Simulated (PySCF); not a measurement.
# C$_{6}$H$_{16}$OSi (SiHMe2(OtBu)): what the fields show

Input

```
{"job": {"kind": "nmr", "xc": "PBE0", "basis": "pcSseg-1"}, "charge": 0, "multiplicity": 1}
Si     0.578181     1.408726    -0.160658
H      0.583710     1.724770     1.307864
C      2.336600     1.090943    -0.727424
H      2.934312     2.015528    -0.681212
H      2.340355     0.735505    -1.770229
H      2.840284     0.332709    -0.109089
C     -0.170653     2.824941    -1.120546
H     -0.183929     2.589485    -2.196407
H      0.408108     3.751227    -0.979254
H     -1.206942     3.011716    -0.801206
O     -0.399507     0.087914    -0.462419
C     -0.668972    -1.068251     0.317161
C     -1.624522    -0.691855     1.447273
C     -1.329439    -2.062577    -0.630342
C      0.625247    -1.651384     0.879970
H     -1.907272    -1.575145     2.039842
H     -1.158073     0.038529     2.125855
H     -2.537533    -0.241216     1.030647
H     -2.235840    -1.617290    -1.066178
H     -1.606710    -2.989864    -0.106835
H     -0.643575    -2.312808    -1.453120
H      1.122771    -0.932780     1.551348
H      1.320069    -1.904370     0.065031
H      0.425661    -2.564973     1.459897
```

Run with:

```sh
OMP_NUM_THREADS=2 python probes_run.py task.json out
```

Geometry: PBE0-D3(BJ)/def2-SVP.

Computed with PySCF 2.14.0, PBE0/pcSseg-1, SCF density, gas phase, non-relativistic.

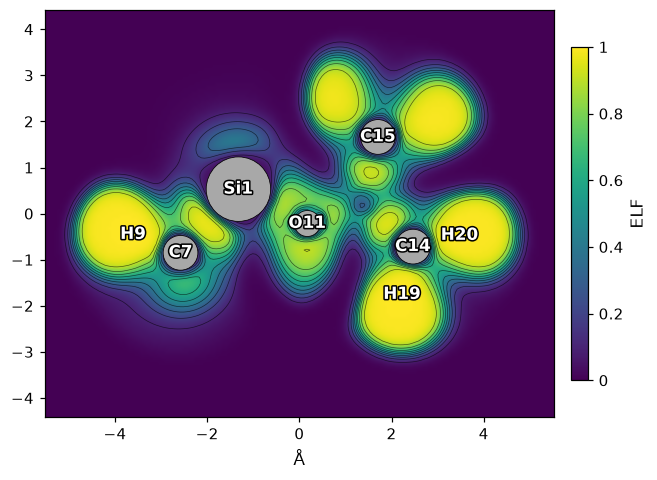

Figure 1. Electron localisation function on the plane of atoms Si1, C7 and H9. Grey discs cover the atomic cores.

Interpret the plot.

Answer. Atoms in the plane: Si, C, H and O. Si–O (1.67 Å): the ELF peaks at about 0.85 between the atoms: a polar covalent bond. C–Si (1.87 Å): the ELF peaks at about 0.95 between the atoms: a covalent bond. C–H (1.10 Å): the ELF climbs to about 1 towards the hydrogen, as it does in any bond to H (an ordinary covalent bond to hydrogen). The ELF also peaks beside O11, away from the bonds: lone-pair regions.

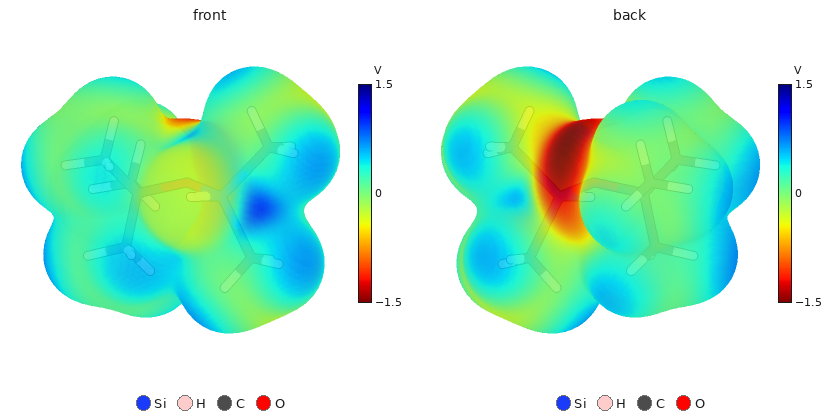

Figure 2. The electrostatic potential painted on the density surface at 0.002 e/bohr³, seen from the front and from behind; the colour scale runs from red (negative) to blue (positive).

Where is the surface potential most negative and most positive?

Answer. The most negative region (about −1.5 V) lies over O11, the most positive (about +0.8 V) over Si1. O11 is a likely acceptor of a hydrogen bond.

How polar is the molecule by this calculation?

Answer. Its dipole moment is 0.69 D.

Cost: the PBE0/pcSseg-1 NMR shielding run behind this (24 atoms in its input) took 35 s of wall time on 2 threads of Intel Xeon at 2.6 GHz, with a peak memory of 1.9 GiB. The host was shared, so the time is rough.
